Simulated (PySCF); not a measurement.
# HS···H2Al: magnetic exchange

What do calculations give for the magnetic exchange of HS···H2Al?

Computed with PySCF 2.14.0 and routines of our own; the level stands in each step. Atoms count from 0.

### Step 1. The system as given

5 atoms, charge 0, high-spin multiplicity 3; geometry from: GFN2-xTB fragments, placed rigidly.

The system (radical pair): HS···H2Al. The radical centres are 2.54 Å apart, tilted by 45 degrees; the spin sites are atoms 0, 1 (1 unpaired) and atoms 2, 3, 4 (1 unpaired).

At this distance the two fragments lie within reach of a covalent bond, so this is one molecule with a stretched bond rather than a weakly coupled pair, and the singlet pairs its electrons.

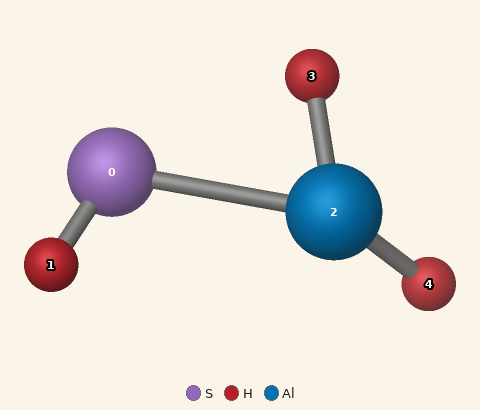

The starting geometry (sulfur purple, hydrogen red, aluminium blue); sticks join atoms by distance alone.

### Step 2. Magnetic exchange: CASSCF and SC-NEVPT2/def2-TZVP (2,2)

What the job is given:

```
{"job": {"kind": "cas", "basis": "def2-TZVP", "active": "magnetic", "zfs": true}, "charge": 0, "high_spin_multiplicity": 3, "spin_sites": [[[0, 1], 1], [[2, 3, 4], 1]]}
S     -0.446600     0.169000    -1.464500
H     -1.777200     0.169000    -1.464500
Al     0.253400     0.169000     0.976300
H      1.456900     0.563400     0.033000
H      0.513500    -1.070600     1.919800
```

Level: CASSCF and SC-NEVPT2/def2-TZVP spin states, gas phase.

The run is started by

```console
$ OMP_NUM_THREADS=1 python exch_run.py task.json out
```

One launch serves the whole session: the jobs run in the order shown.

The program printed:

```text
start orbitals: natural orbitals of the high-spin HF determinant (converged)
active space: 2 electrons in 2 orbitals, 15 closed; orbitals optimised for multiplicities 3 1
macro   0  E = -641.1224071478  dE =  0.000e+00  |g| = 9.459e-02
macro   1  E = -641.1249836712  dE = -2.577e-03  |g| = 4.779e-02
macro   2  E = -641.1267452638  dE = -1.762e-03  |g| = 3.074e-02
macro   3  E = -641.1273225866  dE = -5.773e-04  |g| = 2.684e-02
macro   4  E = -641.1282486594  dE = -9.261e-04  |g| = 2.431e-02
macro   5  E = -641.1288431145  dE = -5.945e-04  |g| = 2.403e-02
macro   6  E = -641.1293982950  dE = -5.552e-04  |g| = 1.964e-02
macro   7  E = -641.1296783134  dE = -2.800e-04  |g| = 1.283e-02
macro   8  E = -641.1298113407  dE = -1.330e-04  |g| = 7.522e-03
macro   9  E = -641.1298497176  dE = -3.838e-05  |g| = 4.794e-03
macro  10  E = -641.1298614057  dE = -1.169e-05  |g| = 2.552e-03
macro  11  E = -641.1298645963  dE = -3.191e-06  |g| = 1.301e-03
macro  12  E = -641.1298656605  dE = -1.064e-06  |g| = 8.569e-04
macro  13  E = -641.1298661033  dE = -4.428e-07  |g| = 6.108e-04
macro  14  E = -641.1298662789  dE = -1.756e-07  |g| = 3.563e-04
macro  15  E = -641.1298663258  dE = -4.696e-08  |g| = 1.537e-04
CASSCF converged, mean energy = -641.1298663258
2S+1 = 3  root 0  E(CAS) = -641.10579280  E(NEVPT2) = -641.33732916  occupations 1.000 1.000
2S+1 = 1  root 0  E(CAS) = -641.15393985  E(NEVPT2) = -641.40381693  occupations 1.860 0.140
2S+1 = 1  root 1  E(CAS) = -641.02017900  E(NEVPT2) = -641.33998504  occupations 1.837 0.163
2S+1 = 1  root 2  E(CAS) = -640.71545481  E(NEVPT2) = -641.11301429  occupations 1.998 0.002
D(spin-spin) = -0.1241 cm-1, E/D = 0.018
D(spin-orbit) = -0.7393 cm-1, D(total) = -0.6791 cm-1, E/D = 0.090
```

It took 2.1 s on 1 thread of Arm Neoverse V2, shared host.

The zero-field D of this run is left out: a site is a ²Π radical whose second π component lies outside the active space, so the spin-orbit part is missed.

Key values:

```
                   quantity           value
low less high spin (NEVPT2)  -41.7 kcal/mol
         diradical index y0            0.14
```

Mulliken spin populations of the high-spin state:

| atom | value (e) |
| --- | --- |
| S0 | 0.97 |
| H1 | 0.00 |
| Al2 | 0.97 |
| H3 | 0.04 |
| H4 | 0.03 |

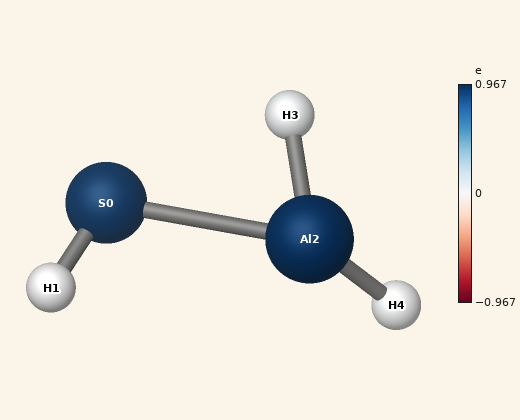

Mulliken spin populations of the high-spin state, as colours on the atoms.

### Step 3. Magnetic exchange: HF/def2-TZVP

What the job is given:

```
{"job": {"kind": "bs", "xc": "HF", "basis": "def2-TZVP", "rks": true}, "charge": 0, "high_spin_multiplicity": 3, "spin_sites": [[[0, 1], 1], [[2, 3, 4], 1]]}
S     -0.446600     0.169000    -1.464500
H     -1.777200     0.169000    -1.464500
Al     0.253400     0.169000     0.976300
H      1.456900     0.563400     0.033000
H      0.513500    -1.070600     1.919800
```

Level: HF/def2-TZVP high-spin, broken-symmetry and restricted single points, gas phase.

The program printed:

```text
high-spin state, multiplicity 3
final grid: 39752 points
cycle   1  E = -641.0415296452  dE = -2.189e-01  |g| = 1.964e-01  |ddm| = 1.301e+00
cycle   2  E = -641.0904317092  dE = -4.890e-02  |g| = 9.089e-02  |ddm| = 3.880e-01
cycle   3  E = -641.1004842916  dE = -1.005e-02  |g| = 4.207e-02  |ddm| = 1.433e-01
cycle   4  E = -641.1057870771  dE = -5.303e-03  |g| = 2.530e-02  |ddm| = 1.087e-01
cycle   5  E = -641.1085425648  dE = -2.755e-03  |g| = 2.130e-02  |ddm| = 6.252e-02
cycle   6  E = -641.1113689020  dE = -2.826e-03  |g| = 1.880e-02  |ddm| = 6.731e-02
cycle   7  E = -641.1148846304  dE = -3.516e-03  |g| = 1.395e-02  |ddm| = 1.033e-01
cycle   8  E = -641.1164453886  dE = -1.561e-03  |g| = 1.285e-02  |ddm| = 5.865e-02
cycle   9  E = -641.1178379636  dE = -1.393e-03  |g| = 9.133e-03  |ddm| = 6.731e-02
cycle  10  E = -641.1185408236  dE = -7.029e-04  |g| = 9.719e-03  |ddm| = 4.035e-02
cycle  11  E = -641.1193164195  dE = -7.756e-04  |g| = 7.966e-03  |ddm| = 4.538e-02
cycle  12  E = -641.1201899543  dE = -8.735e-04  |g| = 7.709e-03  |ddm| = 6.372e-02
cycle  13  E = -641.1210278281  dE = -8.379e-04  |g| = 4.971e-03  |ddm| = 7.939e-02
cycle  14  E = -641.1211566203  dE = -1.288e-04  |g| = 3.265e-03  |ddm| = 1.642e-02
cycle  15  E = -641.1214620214  dE = -3.054e-04  |g| = 3.876e-03  |ddm| = 7.282e-02
cycle  16  E = -641.1214682012  dE = -6.180e-06  |g| = 2.087e-03  |ddm| = 5.422e-03
cycle  17  E = -641.1214975070  dE = -2.931e-05  |g| = 2.265e-03  |ddm| = 2.216e-02
cycle  18  E = -641.1215020797  dE = -4.573e-06  |g| = 5.965e-04  |ddm| = 4.183e-03
cycle  19  E = -641.1215054225  dE = -3.343e-06  |g| = 5.758e-04  |ddm| = 7.565e-03
cycle  20  E = -641.1215059188  dE = -4.963e-07  |g| = 1.306e-04  |ddm| = 1.523e-03
cycle  21  E = -641.1215060278  dE = -1.089e-07  |g| = 7.640e-05  |ddm| = 9.990e-04
cycle  22  E = -641.1215060495  dE = -2.178e-08  |g| = 2.297e-05  |ddm| = 4.309e-04
cycle  23  E = -641.1215060516  dE = -2.054e-09  |g| = 1.011e-05  |ddm| = 1.334e-04
converged SCF energy = -641.1215060516

broken-symmetry state, M_S = 0, start: spins of the second site flipped
final grid: 39752 points
cycle   1  E = -641.1248010936  dE = -1.168e-02  |g| = 3.624e-02  |ddm| = 1.333e-01
cycle   2  E = -641.1284459630  dE = -3.645e-03  |g| = 2.055e-02  |ddm| = 8.310e-02
cycle   3  E = -641.1312528796  dE = -2.807e-03  |g| = 1.537e-02  |ddm| = 9.246e-02
cycle   4  E = -641.1333501309  dE = -2.097e-03  |g| = 1.438e-02  |ddm| = 7.773e-02
cycle   5  E = -641.1356689615  dE = -2.319e-03  |g| = 1.433e-02  |ddm| = 9.043e-02
cycle   6  E = -641.1360294640  dE = -3.605e-04  |g| = 1.427e-02  |ddm| = 1.400e-02
cycle   7  E = -641.1405783789  dE = -4.549e-03  |g| = 1.452e-02  |ddm| = 1.751e-01
cycle   8  E = -641.1426401416  dE = -2.062e-03  |g| = 1.421e-02  |ddm| = 7.930e-02
cycle   9  E = -641.1479367812  dE = -5.297e-03  |g| = 1.348e-02  |ddm| = 2.170e-01
cycle  10  E = -641.1406826769  dE =  7.254e-03  |g| = 1.751e-02  |ddm| = 2.785e-01
cycle  11  E = -641.1481847630  dE = -7.502e-03  |g| = 1.333e-02  |ddm| = 2.790e-01
cycle  12  E = -641.1479378152  dE =  2.469e-04  |g| = 1.355e-02  |ddm| = 1.040e-02
cycle  13  E = -641.1489285761  dE = -9.908e-04  |g| = 1.252e-02  |ddm| = 4.248e-02
cycle  14  E = -641.1517893897  dE = -2.861e-03  |g| = 1.293e-02  |ddm| = 1.478e-01
cycle  15  E = -641.1544239675  dE = -2.635e-03  |g| = 1.174e-02  |ddm| = 1.855e-01
cycle  16  E = -641.1536813745  dE =  7.426e-04  |g| = 1.998e-02  |ddm| = 5.083e-02
cycle  17  E = -641.1545201091  dE = -8.387e-04  |g| = 1.694e-02  |ddm| = 6.768e-02
cycle  18  E = -641.1540749189  dE =  4.452e-04  |g| = 2.258e-02  |ddm| = 2.315e-02
cycle  19  E = -641.1541739739  dE = -9.905e-05  |g| = 1.514e-02  |ddm| = 4.949e-02
cycle  20  E = -641.1543791689  dE = -2.052e-04  |g| = 1.461e-02  |ddm| = 1.802e-02
cycle  21  E = -641.1549722265  dE = -5.931e-04  |g| = 4.836e-03  |ddm| = 5.606e-02
cycle  22  E = -641.1552723650  dE = -3.001e-04  |g| = 2.797e-03  |ddm| = 5.504e-02
cycle  23  E = -641.1553851983  dE = -1.128e-04  |g| = 1.910e-03  |ddm| = 3.012e-02
cycle  24  E = -641.1554758366  dE = -9.064e-05  |g| = 1.675e-03  |ddm| = 4.572e-02
cycle  25  E = -641.1554857779  dE = -9.941e-06  |g| = 1.122e-03  |ddm| = 9.762e-03
cycle  26  E = -641.1554953972  dE = -9.619e-06  |g| = 3.720e-04  |ddm| = 1.559e-02
cycle  27  E = -641.1554961307  dE = -7.335e-07  |g| = 1.489e-04  |ddm| = 3.336e-03
cycle  28  E = -641.1554962485  dE = -1.178e-07  |g| = 1.230e-04  |ddm| = 1.115e-03
cycle  29  E = -641.1554963064  dE = -5.790e-08  |g| = 3.605e-05  |ddm| = 9.724e-04
cycle  30  E = -641.1554963128  dE = -6.399e-09  |g| = 1.914e-05  |ddm| = 2.136e-04
converged SCF energy = -641.1554963128

<S^2> high spin = 2.0180, broken symmetry = 0.0000
E(HS) - E(BS) = 7460.00 cm-1
J_noodleman = -7460.00 cm-1
J_unprojected = -3730.00 cm-1
J_yamaguchi = -3696.65 cm-1

restricted closed-shell singlet
final grid: 39752 points
cycle   1  E = -641.1381795788  dE = -7.653e-02  |g| = 2.509e-01  |ddm| = 7.960e-01
cycle   2  E = -641.1514906390  dE = -1.331e-02  |g| = 1.275e-01  |ddm| = 3.856e-01
cycle   3  E = -641.1552904790  dE = -3.800e-03  |g| = 1.161e-02  |ddm| = 1.107e-01
cycle   4  E = -641.1554573787  dE = -1.669e-04  |g| = 4.733e-03  |ddm| = 2.902e-02
cycle   5  E = -641.1554891472  dE = -3.177e-05  |g| = 1.643e-03  |ddm| = 1.339e-02
cycle   6  E = -641.1554956489  dE = -6.502e-06  |g| = 5.129e-04  |ddm| = 6.477e-03
cycle   7  E = -641.1554962512  dE = -6.023e-07  |g| = 1.830e-04  |ddm| = 1.942e-03
cycle   8  E = -641.1554963116  dE = -6.037e-08  |g| = 4.740e-05  |ddm| = 6.581e-04
cycle   9  E = -641.1554963157  dE = -4.125e-09  |g| = 1.266e-05  |ddm| = 1.686e-04
converged SCF energy = -641.1554963157
```

Run time: 1.4 s. Hardware: 1 thread of Arm Neoverse V2, shared host.

The broken-symmetry state collapsed to a closed shell, so its J has no meaning.

From this job:

```csv
quantity,value
closed shell less high spin,-21.3 kcal/mol
```

### Step 4. Magnetic exchange: r2SCAN/def2-TZVP

What the job is given:

```
{"job": {"kind": "bs", "xc": "r2SCAN", "grid": 2, "basis": "def2-TZVP", "rks": true}, "charge": 0, "high_spin_multiplicity": 3, "spin_sites": [[[0, 1], 1], [[2, 3, 4], 1]]}
S     -0.446600     0.169000    -1.464500
H     -1.777200     0.169000    -1.464500
Al     0.253400     0.169000     0.976300
H      1.456900     0.563400     0.033000
H      0.513500    -1.070600     1.919800
```

Method: r2SCAN/def2-TZVP high-spin, broken-symmetry and restricted single points, gas phase.

The program printed:

```text
high-spin state, multiplicity 3
final grid: 39752 points
cycle   1  E = -642.2427438777  dE =  7.011e-03  |g| = 1.791e-01  |ddm| = 4.468e-01
cycle   2  E = -642.1588286122  dE =  8.392e-02  |g| = 3.506e-01  |ddm| = 6.664e-01
cycle   3  E = -642.2727464265  dE = -1.139e-01  |g| = 3.778e-02  |ddm| = 4.337e-01
cycle   4  E = -642.2741647460  dE = -1.418e-03  |g| = 2.295e-02  |ddm| = 9.917e-02
cycle   5  E = -642.2746717106  dE = -5.070e-04  |g| = 9.752e-03  |ddm| = 2.404e-02
cycle   6  E = -642.2747783017  dE = -1.066e-04  |g| = 3.739e-03  |ddm| = 1.600e-02
cycle   7  E = -642.2748014451  dE = -2.314e-05  |g| = 1.409e-03  |ddm| = 1.129e-02
cycle   8  E = -642.2748045232  dE = -3.078e-06  |g| = 8.488e-04  |ddm| = 4.844e-03
cycle   9  E = -642.2748056261  dE = -1.103e-06  |g| = 2.228e-04  |ddm| = 2.509e-03
cycle  10  E = -642.2748056979  dE = -7.173e-08  |g| = 6.489e-05  |ddm| = 6.245e-04
cycle  11  E = -642.2748057038  dE = -5.928e-09  |g| = 2.594e-05  |ddm| = 2.383e-04
converged SCF energy = -642.2748057038

broken-symmetry state, M_S = 0, start: spins of the second site flipped
final grid: 39752 points
cycle   1  E = -642.2894458230  dE = -2.242e-02  |g| = 1.990e-01  |ddm| = 9.609e-01
cycle   2  E = -641.4532346975  dE =  8.362e-01  |g| = 8.560e-01  |ddm| = 1.336e+00
cycle   3  E = -642.3277000354  dE = -8.745e-01  |g| = 5.074e-02  |ddm| = 1.232e+00
cycle   4  E = -642.3295483274  dE = -1.848e-03  |g| = 4.141e-02  |ddm| = 1.478e-01
cycle   5  E = -642.3310904967  dE = -1.542e-03  |g| = 9.859e-03  |ddm| = 5.313e-02
cycle   6  E = -642.3311887671  dE = -9.827e-05  |g| = 3.543e-03  |ddm| = 1.558e-02
cycle   7  E = -642.3312184731  dE = -2.971e-05  |g| = 2.401e-03  |ddm| = 1.147e-02
cycle   8  E = -642.3312425082  dE = -2.404e-05  |g| = 1.366e-03  |ddm| = 1.091e-02
cycle   9  E = -642.3312599934  dE = -1.749e-05  |g| = 9.379e-04  |ddm| = 1.280e-02
cycle  10  E = -642.3312688782  dE = -8.885e-06  |g| = 5.294e-04  |ddm| = 1.087e-02
cycle  11  E = -642.3312716336  dE = -2.755e-06  |g| = 3.147e-04  |ddm| = 6.044e-03
cycle  12  E = -642.3312727858  dE = -1.152e-06  |g| = 9.929e-05  |ddm| = 5.988e-03
cycle  13  E = -642.3312728299  dE = -4.413e-08  |g| = 6.560e-05  |ddm| = 9.124e-04
cycle  14  E = -642.3312728358  dE = -5.932e-09  |g| = 3.507e-05  |ddm| = 1.915e-04
converged SCF energy = -642.3312728358

<S^2> high spin = 2.0095, broken symmetry = 0.0000
E(HS) - E(BS) = 12393.10 cm-1
J_noodleman = -12393.10 cm-1
J_unprojected = -6196.55 cm-1
J_yamaguchi = -6167.23 cm-1

restricted closed-shell singlet
final grid: 39752 points
cycle   1  E = -641.2607743714  dE =  1.017e+00  |g| = 1.309e+00  |ddm| = 2.044e+00
cycle   2  E = -637.8485642531  dE =  3.412e+00  |g| = 2.987e+00  |ddm| = 3.936e+00
cycle   3  E = -642.0627667992  dE = -4.214e+00  |g| = 7.908e-01  |ddm| = 2.783e+00
cycle   4  E = -642.2629974360  dE = -2.002e-01  |g| = 3.383e-01  |ddm| = 7.321e-01
cycle   5  E = -642.3212456305  dE = -5.825e-02  |g| = 1.482e-01  |ddm| = 4.473e-01
cycle   6  E = -642.3304788958  dE = -9.233e-03  |g| = 4.530e-02  |ddm| = 2.302e-01
cycle   7  E = -642.3311995438  dE = -7.206e-04  |g| = 1.262e-02  |ddm| = 5.252e-02
cycle   8  E = -642.3312685459  dE = -6.900e-05  |g| = 3.162e-03  |ddm| = 2.107e-02
cycle   9  E = -642.3312717875  dE = -3.242e-06  |g| = 1.656e-03  |ddm| = 5.400e-03
cycle  10  E = -642.3312728255  dE = -1.038e-06  |g| = 1.967e-04  |ddm| = 1.845e-03
cycle  11  E = -642.3312728345  dE = -9.054e-09  |g| = 8.078e-05  |ddm| = 2.706e-04
converged SCF energy = -642.3312728345
```

Run time: 14 s. Hardware: 1 thread of Arm Neoverse V2, shared host.

The broken-symmetry state collapsed to a closed shell, so its J has no meaning.

In short:

| quantity | value |
| --- | --- |
| closed shell less high spin | -35.4 kcal/mol |

### Step 5. Magnetic exchange: HF/6-31G*, grid 1

What the job is given:

```
{"job": {"kind": "bs", "xc": "HF", "basis": "6-31G*", "rks": true, "x2c": false, "grid": 1}, "charge": 0, "high_spin_multiplicity": 3, "spin_sites": [[[0, 1], 1], [[2, 3, 4], 1]]}
S     -0.446600     0.169000    -1.464500
H     -1.777200     0.169000    -1.464500
Al     0.253400     0.169000     0.976300
H      1.456900     0.563400     0.033000
H      0.513500    -1.070600     1.919800
```

Method: HF/6-31G* high-spin, broken-symmetry and restricted single points, gas phase.

The program printed:

```text
high-spin state, multiplicity 3
final grid: 20088 points
cycle   1  E = -640.9827828502  dE = -2.121e-01  |g| = 1.879e-01  |ddm| = 1.362e+00
cycle   2  E = -641.0306138752  dE = -4.783e-02  |g| = 8.006e-02  |ddm| = 4.016e-01
cycle   3  E = -641.0397886146  dE = -9.175e-03  |g| = 3.590e-02  |ddm| = 1.596e-01
cycle   4  E = -641.0446037431  dE = -4.815e-03  |g| = 2.377e-02  |ddm| = 1.193e-01
cycle   5  E = -641.0472137487  dE = -2.610e-03  |g| = 2.050e-02  |ddm| = 7.445e-02
cycle   6  E = -641.0506057153  dE = -3.392e-03  |g| = 1.687e-02  |ddm| = 1.092e-01
cycle   7  E = -641.0538967998  dE = -3.291e-03  |g| = 1.168e-02  |ddm| = 1.427e-01
cycle   8  E = -641.0549398634  dE = -1.043e-03  |g| = 1.222e-02  |ddm| = 6.515e-02
cycle   9  E = -641.0559125051  dE = -9.726e-04  |g| = 8.880e-03  |ddm| = 6.583e-02
cycle  10  E = -641.0565199544  dE = -6.074e-04  |g| = 1.067e-02  |ddm| = 5.641e-02
cycle  11  E = -641.0576362827  dE = -1.116e-03  |g| = 9.054e-03  |ddm| = 9.290e-02
cycle  12  E = -641.0584527160  dE = -8.164e-04  |g| = 7.114e-03  |ddm| = 8.591e-02
cycle  13  E = -641.0592894247  dE = -8.367e-04  |g| = 2.776e-03  |ddm| = 1.404e-01
cycle  14  E = -641.0594083262  dE = -1.189e-04  |g| = 2.461e-03  |ddm| = 4.992e-02
cycle  15  E = -641.0594174418  dE = -9.116e-06  |g| = 1.373e-03  |ddm| = 1.148e-02
cycle  16  E = -641.0594471037  dE = -2.966e-05  |g| = 1.420e-03  |ddm| = 3.592e-02
cycle  17  E = -641.0594485553  dE = -1.452e-06  |g| = 8.371e-04  |ddm| = 2.348e-03
cycle  18  E = -641.0594501148  dE = -1.560e-06  |g| = 2.099e-04  |ddm| = 4.265e-03
cycle  19  E = -641.0594503017  dE = -1.869e-07  |g| = 1.000e-04  |ddm| = 1.983e-03
cycle  20  E = -641.0594503252  dE = -2.351e-08  |g| = 2.139e-05  |ddm| = 5.166e-04
cycle  21  E = -641.0594503278  dE = -2.559e-09  |g| = 7.585e-06  |ddm| = 2.006e-04
converged SCF energy = -641.0594503278

broken-symmetry state, M_S = 0, start: spins of the second site flipped
final grid: 20088 points
cycle   1  E = -641.0637808683  dE = -1.090e-02  |g| = 3.191e-02  |ddm| = 1.548e-01
cycle   2  E = -641.0672547087  dE = -3.474e-03  |g| = 1.913e-02  |ddm| = 9.907e-02
cycle   3  E = -641.0701110252  dE = -2.856e-03  |g| = 1.585e-02  |ddm| = 1.114e-01
cycle   4  E = -641.0733905746  dE = -3.280e-03  |g| = 1.499e-02  |ddm| = 1.447e-01
cycle   5  E = -641.0757276414  dE = -2.337e-03  |g| = 1.495e-02  |ddm| = 1.054e-01
cycle   6  E = -641.0770513472  dE = -1.324e-03  |g| = 1.484e-02  |ddm| = 5.904e-02
cycle   7  E = -641.0842163099  dE = -7.165e-03  |g| = 1.449e-02  |ddm| = 3.204e-01
cycle   8  E = -641.0826143597  dE =  1.602e-03  |g| = 1.591e-02  |ddm| = 7.884e-02
cycle   9  E = -641.0817529933  dE =  8.614e-04  |g| = 1.601e-02  |ddm| = 3.816e-02
cycle  10  E = -641.0835066426  dE = -1.754e-03  |g| = 1.506e-02  |ddm| = 8.022e-02
cycle  11  E = -641.0839339969  dE = -4.274e-04  |g| = 1.497e-02  |ddm| = 1.989e-02
cycle  12  E = -641.0858283598  dE = -1.894e-03  |g| = 1.496e-02  |ddm| = 9.382e-02
cycle  13  E = -641.0858234280  dE =  4.932e-06  |g| = 1.456e-02  |ddm| = 4.980e-02
cycle  14  E = -641.0865028993  dE = -6.795e-04  |g| = 1.636e-02  |ddm| = 5.300e-02
cycle  15  E = -641.0833883499  dE =  3.115e-03  |g| = 1.751e-02  |ddm| = 1.450e-01
cycle  16  E = -641.0939499738  dE = -1.056e-02  |g| = 1.791e-02  |ddm| = 6.389e-01
cycle  17  E = -641.0923670052  dE =  1.583e-03  |g| = 4.308e-02  |ddm| = 9.103e-02
cycle  18  E = -641.0890999150  dE =  3.267e-03  |g| = 6.730e-02  |ddm| = 6.404e-02
cycle  19  E = -641.0900656031  dE = -9.657e-04  |g| = 6.208e-02  |ddm| = 3.241e-02
cycle  20  E = -641.0938896646  dE = -3.824e-03  |g| = 2.764e-02  |ddm| = 8.965e-02
cycle  21  E = -641.0946525884  dE = -7.629e-04  |g| = 1.560e-02  |ddm| = 4.365e-02
cycle  22  E = -641.0948079473  dE = -1.554e-04  |g| = 7.653e-03  |ddm| = 7.905e-02
cycle  23  E = -641.0950805224  dE = -2.726e-04  |g| = 2.093e-03  |ddm| = 5.681e-02
cycle  24  E = -641.0951806542  dE = -1.001e-04  |g| = 1.578e-03  |ddm| = 4.189e-02
cycle  25  E = -641.0952329852  dE = -5.233e-05  |g| = 1.075e-03  |ddm| = 3.496e-02
cycle  26  E = -641.0952512842  dE = -1.830e-05  |g| = 8.121e-04  |ddm| = 3.449e-02
cycle  27  E = -641.0952519228  dE = -6.387e-07  |g| = 3.610e-04  |ddm| = 6.008e-03
cycle  28  E = -641.0952526388  dE = -7.160e-07  |g| = 1.266e-04  |ddm| = 6.799e-03
cycle  29  E = -641.0952526845  dE = -4.571e-08  |g| = 5.583e-05  |ddm| = 9.950e-04
cycle  30  E = -641.0952526928  dE = -8.264e-09  |g| = 3.117e-05  |ddm| = 1.874e-04
converged SCF energy = -641.0952526928

<S^2> high spin = 2.0108, broken symmetry = 0.0000
E(HS) - E(BS) = 7857.71 cm-1
J_noodleman = -7857.71 cm-1
J_unprojected = -3928.86 cm-1
J_yamaguchi = -3907.77 cm-1

restricted closed-shell singlet
final grid: 20088 points
cycle   1  E = -641.0799376073  dE = -7.364e-02  |g| = 2.040e-01  |ddm| = 9.996e-01
cycle   2  E = -641.0922300128  dE = -1.229e-02  |g| = 8.519e-02  |ddm| = 4.583e-01
cycle   3  E = -641.0950791757  dE = -2.849e-03  |g| = 1.031e-02  |ddm| = 1.345e-01
cycle   4  E = -641.0952336391  dE = -1.545e-04  |g| = 2.705e-03  |ddm| = 3.997e-02
cycle   5  E = -641.0952495104  dE = -1.587e-05  |g| = 1.052e-03  |ddm| = 1.137e-02
cycle   6  E = -641.0952524209  dE = -2.910e-06  |g| = 3.189e-04  |ddm| = 5.530e-03
cycle   7  E = -641.0952526812  dE = -2.603e-07  |g| = 8.638e-05  |ddm| = 1.723e-03
cycle   8  E = -641.0952526957  dE = -1.449e-08  |g| = 2.272e-05  |ddm| = 3.818e-04
cycle   9  E = -641.0952526967  dE = -1.063e-09  |g| = 5.072e-06  |ddm| = 1.114e-04
converged SCF energy = -641.0952526967
```

It took 0.6 s on 1 thread of Arm Neoverse V2, shared host.

The broken-symmetry state collapsed to a closed shell, so its J has no meaning.

From this job:

```
                   quantity           value
closed shell less high spin  -22.5 kcal/mol
```

[end of part 1 of 2]
